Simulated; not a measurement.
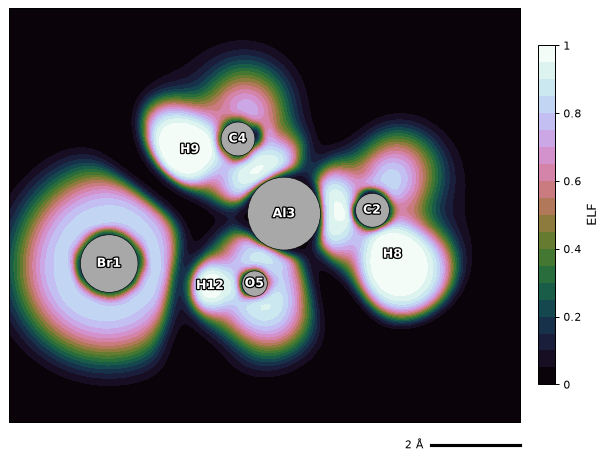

Figure 1: Br···C2H7AlO (charge −1). Electron localisation function on the plane of atoms Al3, O5 and H12. Grey discs cover the atomic cores.

Geometry: PBE0-D4/def2-TZVPD.

Level of theory: RKS PBE0-D4/def2-TZVPPD.

Input

```
crystal:
  periodic: [false, false, false]
  atoms:
    - {symbol: Br, position_ang: [0.154226, -0.842605, -3.906925]}
    - {symbol: C, position_ang: [-0.335818, -0.525741, 2.042237]}
    - {symbol: Al, position_ang: [-0.134729, -0.304526, 0.094204]}
    - {symbol: C, position_ang: [0.501666, 1.397903, -0.623555]}
    - {symbol: O, position_ang: [-0.553514, -1.659849, -0.823333]}
    - {symbol: H, position_ang: [-0.850334, 0.326605, 2.499943]}
    - {symbol: H, position_ang: [0.644750, -0.592122, 2.529223]}
    - {symbol: H, position_ang: [-0.889127, -1.434881, 2.293301]}
    - {symbol: H, position_ang: [0.629752, 1.301880, -1.705813]}
    - {symbol: H, position_ang: [1.455601, 1.701937, -0.177496]}
    - {symbol: H, position_ang: [-0.211408, 2.207640, -0.428110]}
    - {symbol: H, position_ang: [-0.411162, -1.576243, -1.793677]}
basis:
  gaussian: {orbitals: "def2-TZVPPD.json"}
total_charge: -1
hamiltonian: {xc: pbe0, dispersion: d4}
output: {orbitals: {seedname: orbitals}}
```

Command:

```sh
dft run in.yaml --threads 2 --pin off --events-out ev --progress --plain --max-ram 22528MiB --backend cuda --devices 0, --max-vram 18GiB
```

Q: Read the bonding off the picture.

A: Atoms in the plane: Br, C, Al, O and H.
Br1···H12 (2.31 Å): the ELF dips to about 0.15 between them.
Al–O (1.69 Å): the ELF peaks at about 0.85 in the valence shell of O, 0.6 Å from its nucleus, and is about 0.50 at the midpoint.
C–Al (1.95 Å): the ELF peaks at about 0.95 between the atoms; a shared but strongly polarised pair.
O–H (0.98 Å): the ELF climbs to about 1 towards the hydrogen, as it does in any bond to H (a covalent bond by its length).
C–H (1.09 Å): the ELF climbs to about 1 towards the hydrogen: a covalent bond by its length.
The ELF also peaks beside O5, away from the bonds: lone-pair regions.

Run time: the PBE0-D4/def2-TZVPPD run behind this (12 atoms in its input) took 3.2 s (wall time) on one NVIDIA H100 GPU, with 2 threads of AMD EPYC 7R13. The host and GPU were shared with other jobs. The program was a development build.
